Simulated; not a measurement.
Single-point calculation, with input and output: Rh

- system: Rh (P-3m1, 7 atoms in the cell)
- method: DFT, PBE, plane waves, PAW, no spin polarisation

The structure was built on a prototype by a generator; it need not be a known phase. Figures and captions count atoms from 1; the log counts them from 0 in places.

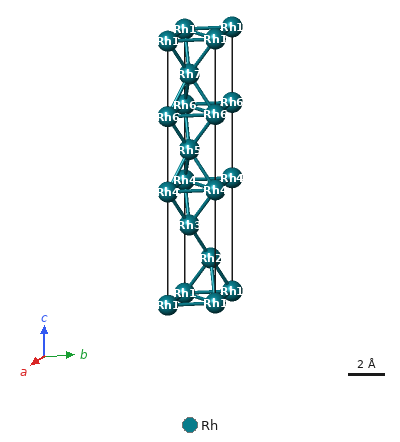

**Figure 1.** The structure (ball-and-stick view of the cell of the calculation, seen slightly off an axis; atoms are numbered from 1 in the order of the input).

## Input file
```yaml
crystal:
  lattice:
    - [2.7142772699, 0.0, 0.0]
    - [-1.357138635, 2.3506330686, 0.0]
    - [0.0, 0.0, 15.4424547792]
  atoms:
    - { symbol: Rh, position: [0.0, 0.0, -1.46084e-05] }
    - { symbol: Rh, position: [0.3333333333, 0.6666666667, 0.1428571429] }
    - { symbol: Rh, position: [0.6666666667, 0.3333333333, 0.2857288941] }
    - { symbol: Rh, position: [0.0, 0.0, 0.4284294647] }
    - { symbol: Rh, position: [0.6666666667, 0.3333333333, 0.5716025823] }
    - { symbol: Rh, position: [0.0, 0.0, 0.7141117034] }
    - { symbol: Rh, position: [0.6666666667, 0.3333333333, 0.8572848211] }
basis:
  ecutwfc: 420
kpoints:
  mp_grid: { grid: [18, 18, 3] }
hamiltonian:
  xc: pbe
scf:
  occupations: { method: gaussian, width: 0.1 }
output:
  forces: true
  eigenvalues: true
  stress: true
accuracy: high
```

Run on 1 thread of Intel Xeon @ 2.50GHz (Skylake/Cascade Lake), 189 GiB of memory available, shared host.

Command:
```bash
dft run input.yaml --threads 1 --pin off --max-ram 2560MiB --backend cpu --events-out ev --progress --plain --runs-dir out
```

## The program's output
```
Engine: dft, x86_64-unknown-linux-gnu
Pseudopotentials: kind: paw
Pseudopotential: Rh, paw, valence charge 17, recommended cutoff 420 eV (normal), Rh.paw
Functional definition: PBE
  parameter kappa = 0.804
  parameter beta = 0.06672455060314922
  exchange = pbe_x(kappa = kappa, mu = beta*pi^2/3)
  correlation = pbe_c(beta = beta)
Crystal: 7 atoms, lattice volume = 98.527 Å³
Basis set: ecut = 420 eV, 1965 PW (Γ), exchange–correlation on 48×48×240 points (8 copies of the dense FFT grid, shifted against one another)
Bands: 72, of which v1, the nominal top of the filled ones, is band 60 counted from 1 (59 counted from 0)
Symmetry: 12 space group operations
Space group: P-3m1 (ITA 164), of the structure as read, at distance tolerance 4.6e-5 Å
k-points: 101 of 972
Non-local potential: Rh, projectors of the file, l = 0: 3, l = 1: 2, l = 2: 2, l = 3: 1
PAW form: soft (Blöchl's): semilocal exchange-correlation on the pseudo side does not see the compensation charge
PAW one-centre angular grid: Rh, 590 points (default); XC on 64 Gauss nodes
Initial density: superposition of atomic densities (neutral atoms: chi_scale 0, normalization atom), corrected by the library's trained network
Initial wavefunctions: pseudopotential atomic-orbital guess
Functional: x = pbe(κ = 0.804, μ = 0.2195149727645171), c = pbe(β = 0.06672455060314922)
SCF iter   1: F=—  HF=-44820.089130 eV  |F-HF|=—  |Δ(HF+E_count)|=         —  Δρ=1.19e-2  dr2=1.67e0  ethr=1.77e-3  ⟨swp⟩=5.9  Hψ=23562  notcnv=0  defer=69
preconditioner: auto → Kerker (q_TF=auto, 2.816 Å⁻¹)  [metal: Δε(μ)=0.003 eV  Ē_g=6.489 eV  σ=0.100 eV  W_gap=0.02  n_scr=42 (ndim 8)  ℏωp=29.7 eV  f_vac=0.000  D(μ)=11.38/eV (n_scr^D=136)]
SCF iter   2: F=—  HF=-44820.085765 eV  |F-HF|=—  |Δ(HF+E_count)|=   3.37e-3  Δρ=5.55e-3  dr2=4.81e-1  ethr=1.41e-3  ⟨swp⟩=1.0  Hψ=8383  notcnv=0  defer=74
SCF iter   3: F=—  HF=-44820.083836 eV  |F-HF|=—  |Δ(HF+E_count)|=   1.93e-3  Δρ=7.92e-4  dr2=2.30e-2  ethr=4.04e-4  ⟨swp⟩=1.0  Hψ=7003  notcnv=0  defer=79
SCF iter   4: F=—  HF=-44820.083492 eV  |F-HF|=—  |Δ(HF+E_count)|=   3.44e-4  Δρ=2.48e-4  dr2=1.27e-3  ethr=1.93e-5  ⟨swp⟩=1.0  Hψ=7003  notcnv=0  defer=79
SCF iter   5: F=—  HF=-44820.083473 eV  |F-HF|=—  |Δ(HF+E_count)|=   1.96e-5  Δρ=7.17e-5  dr2=3.73e-5  ethr=1.07e-6  ⟨swp⟩=1.0  Hψ=7003  notcnv=0  defer=79
SCF iter   6: F=—  HF=-44820.083467 eV  |F-HF|=—  |Δ(HF+E_count)|=   5.75e-6  Δρ=2.06e-5  dr2=1.32e-6  ethr=3.13e-8  ⟨swp⟩=1.1  Hψ=7013  notcnv=0  defer=79
SCF iter   7: F=—  HF=-44820.083467 eV  |F-HF|=—  |Δ(HF+E_count)|=   1.04e-7  Δρ=6.06e-6  dr2=1.46e-7  ethr=8.40e-11  ⟨swp⟩=8.7  Hψ=25418  notcnv=0
iter 8 met the thresholds in force, and the SCF goes on for the forces or the stress (scf.convergence.dr2_threshold)
SCF iter   8: F=-44820.083467 eV  HF=-44820.083467 eV  |F-HF|=2.94e-8  |Δ(HF+E_count)|=   1.45e-9  Δρ=2.15e-6  dr2=3.07e-8  ethr=8.40e-11  ⟨swp⟩=3.0  Hψ=19823  notcnv=0
SCF iter   9: F=—  HF=-44820.083467 eV  |F-HF|=—  |Δ(HF+E_count)|=  1.02e-10  Δρ=8.50e-7  dr2=6.75e-9  ethr=2.58e-11  ⟨swp⟩=1.3  Hψ=7036  notcnv=0
SCF iter  10: F=—  HF=-44820.083467 eV  |F-HF|=—  |Δ(HF+E_count)|=  9.46e-11  Δρ=2.18e-7  dr2=2.92e-10  ethr=5.67e-12  ⟨swp⟩=1.0  Hψ=7003  notcnv=0
SCF iter  11: F=-44820.083467 eV  HF=-44820.083467 eV  |F-HF|=5.09e-11  |Δ(HF+E_count)|=  7.28e-12  Δρ=8.13e-8  dr2=5.98e-11  ethr=1.00e-12  ⟨swp⟩=3.0  Hψ=19829  notcnv=0
SCF 1 converged in 11 iterations: F = -44820.083467 eV  dr2 = 5.98e-11
  greatest PAW one-centre occupation: 1.000 electrons in one spin orbital (limit 2), on the Rh atom at site 1 (counted from 0), in its partial waves of l = 0
```

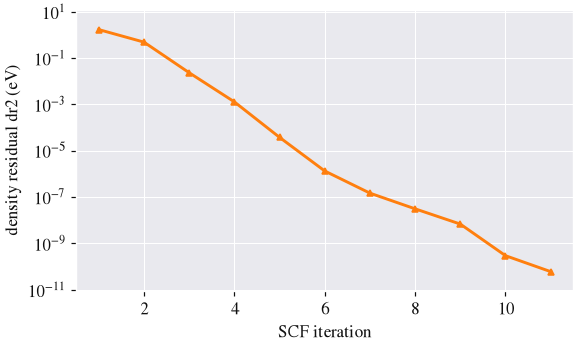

**Figure 2.** Convergence of the self-consistent field: density residual dr2 against the SCF iteration. The residual falls at every step.

```
SCF converged after 11 iterations
Free energy (F): -44820.083467 eV
Harris-Foulkes:  -44820.083467 eV  (|F-HF|=5.09e-11)
Internal energy: -44820.026822 eV  (E = F + TS)
E sigma→0 (E₀):  -44820.055145 eV
Entropy (-TS):   -0.056645 eV (-8.092 meV/atom)
Fermi energy:    21.773389 eV
--- Per-component energies (eV) ---
  E_band       = -664.297186
  E_kinetic    = 4009.606120
  E_local      = -11146.399178  (includes V_loc(G=0)·N_el)
  E_nonlocal   = 2482.077712
  E_hartree    = 3918.034349
  E_xc         = -1552.149126
  E_vxc        = -1948.429567  (∫ρ·V_xc dr)
  E_paw        = -25108.096719  (= ΣΔE_a)
  E_vpaw       = -1897.226968  (= ΣTr[D̂ρ^β])
  E_aug_tail   = 0.006043  (compensation charges beyond the density's cutoff)
  E_ewald      = -17423.106023
  E_smearing   = -0.056645  (= −TS)
  E_closure    = -0.000000  (closes the sum)
  Σ components = -44820.083467   (vs F -44820.083467, Δ=0.00e0)
--- Forces (eV/Å), atoms counted from 1 ---
  atom   1  Rh     0.00000000     0.00000000    -0.00042434
  atom   2  Rh     0.00000000     0.00000000     0.00000000
  atom   3  Rh    -0.00000000    -0.00000000     0.00042434
  atom   4  Rh     0.00000000     0.00000000     0.00002180
  atom   5  Rh     0.00000000    -0.00000000     0.00020816
  atom   6  Rh    -0.00000000     0.00000000    -0.00020816
  atom   7  Rh     0.00000000    -0.00000000    -0.00002180
  max |Σ_I F_I| component: 2.31e-17 eV/Å
--- Stress (GPa, compression-positive) ---
        0.008370       0.000000       0.000000
        0.000000       0.008370       0.000000
        0.000000       0.000000       0.015651
  P = ⅓ Tr σ = 0.0108 GPa (0.108 kbar)
--- Band table (eV; the first three rows and the last of 101) ---
  k-point 0: bands = ["-57.0860", "-57.0585", "-57.0463", "-57.0137", "-57.0079", "-56.9826", "-56.9550", "-25.2424", "-25.2132", "-25.0045", "-24.9929", "-24.7096", "-24.7073", "-24.6786", "-24.6786", "-24.6569", "-24.6569", "-24.6315", "-24.6315", "-24.6235", "-24.6235", "-24.5955", "-24.5955", "-24.5850", "-24.5850", "-24.5721", "-24.5537", "-24.5537", "13.9326", "14.6936", "14.6982", "15.8259", "15.8601", "15.9028", "15.9079", "18.5226", "18.5286", "18.6969", "18.6969", "18.7461", "18.7461", "18.7874", "18.8029", "18.8029", "18.8788", "18.8788", "18.9804", "18.9804", "19.0397", "19.0482", "19.1293", "19.1293", "19.2498", "19.2498", "20.2310", "20.2310", "20.5909", "20.5909", "20.7997", "20.7997", "21.3691", "21.3691", "21.4553", "21.4553", "21.7664", "21.8013", "21.8875", "21.8875", "22.1424", "22.1424", "31.0949", "31.1691"]
  k-point 1: bands = ["-57.0857", "-57.0615", "-57.0393", "-57.0247", "-56.9986", "-56.9854", "-56.9548", "-25.2598", "-25.1693", "-25.0923", "-24.8974", "-24.7976", "-24.6789", "-24.6789", "-24.6550", "-24.6550", "-24.6401", "-24.6381", "-24.6381", "-24.6144", "-24.6144", "-24.6021", "-24.6021", "-24.5856", "-24.5823", "-24.5823", "-24.5538", "-24.5538", "14.0224", "14.2888", "15.1851", "15.6345", "15.8001", "15.9178", "15.9634", "18.4612", "18.5858", "18.6439", "18.7113", "18.7113", "18.7256", "18.7256", "18.7531", "18.7913", "18.7913", "18.9049", "18.9049", "18.9987", "18.9987", "19.0819", "19.0819", "19.2756", "19.2756", "19.8394", "20.1853", "20.1853", "20.6570", "20.6570", "20.8224", "20.8636", "20.8636", "21.1293", "21.1293", "21.6640", "21.6640", "21.8314", "21.8314", "22.1405", "22.1405", "22.4284", "30.2789", "32.5049"]
  k-point 2: bands = ["-57.0834", "-57.0561", "-57.0438", "-57.0119", "-57.0060", "-56.9811", "-56.9536", "-25.2366", "-25.2074", "-25.0042", "-24.9928", "-24.7168", "-24.7146", "-24.6934", "-24.6835", "-24.6709", "-24.6612", "-24.6454", "-24.6370", "-24.6342", "-24.6258", "-24.6079", "-24.5994", "-24.5958", "-24.5875", "-24.5740", "-24.5675", "-24.5564", "14.0407", "14.7939", "14.7985", "15.9103", "15.9494", "16.0019", "16.0072", "18.4532", "18.4763", "18.5983", "18.6075", "18.6730", "18.6927", "18.7656", "18.8140", "18.8647", "18.8920", "18.8995", "18.9550", "18.9599", "19.0429", "19.0627", "19.2009", "19.2144", "19.2509", "19.3216", "20.1671", "20.1883", "20.4937", "20.5033", "20.8421", "20.8567", "20.9166", "21.0453", "21.3056", "21.4720", "21.5083", "21.6590", "21.9080", "22.1525", "22.8482", "22.9875", "31.1078", "31.1726"]
  k-point 100: bands = ["-56.9707", "-56.9707", "-56.9536", "-56.9536", "-56.9324", "-56.9324", "-56.9124", "-25.1161", "-25.1161", "-25.0856", "-25.0606", "-25.0606", "-25.0536", "-25.0271", "-25.0209", "-25.0209", "-24.9628", "-24.9388", "-24.9388", "-24.9311", "-24.8940", "-24.8198", "-24.8198", "-24.7449", "-24.7449", "-24.7213", "-24.7213", "-24.7201", "16.5880", "16.8889", "16.9838", "16.9838", "17.2040", "17.2040", "17.3953", "17.4375", "17.4375", "17.6254", "17.6397", "17.6397", "17.8978", "17.9423", "18.6017", "18.6017", "18.7023", "18.7023", "18.7369", "18.8257", "18.8257", "19.9442", "19.9730", "20.1667", "20.4818", "20.4818", "20.7886", "21.4245", "21.7399", "21.7399", "21.8487", "21.8487", "22.0659", "22.0659", "22.0805", "28.1642", "28.3108", "28.3108", "28.4897", "28.4897", "28.6598", "28.9977", "28.9977", "29.8936"]
```

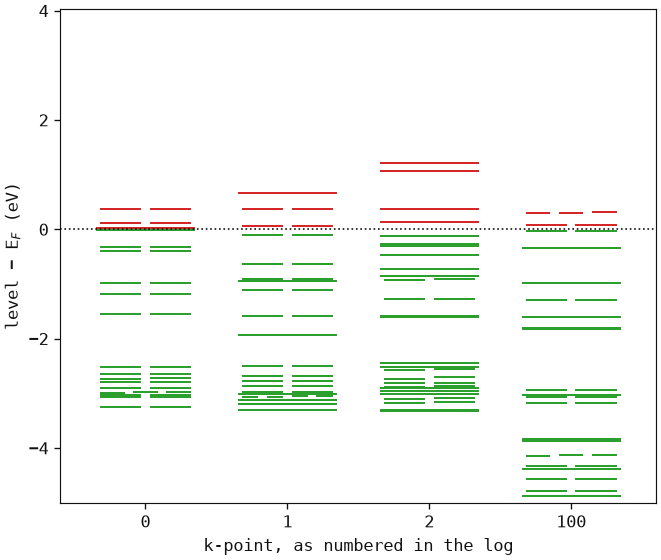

**Figure 3.** Kohn–Sham levels near the Fermi level (dotted) at the few k-points that the log prints; levels within 0.02 eV of each other stand side by side. The system is metallic on the full mesh.

## Key numbers

| quantity | value |
| --- | --- |
| outcome | converged |
| space group (tolerance 0.01 Å) | P-3m1 (164) |
| electrons treated | 119 |
| free energy | −44820.0835 eV |
| Fermi energy | 21.773 eV |
| gap on the k-point mesh | none (metallic) |
| pressure | 0.01 GPa |
| largest force (length of the vector) | under 0.001 eV/Å |
| wall time | 81 s |
| peak memory | 0.73 GiB |

## Notes

Settings chosen away from the usual ones: accuracy set to high.
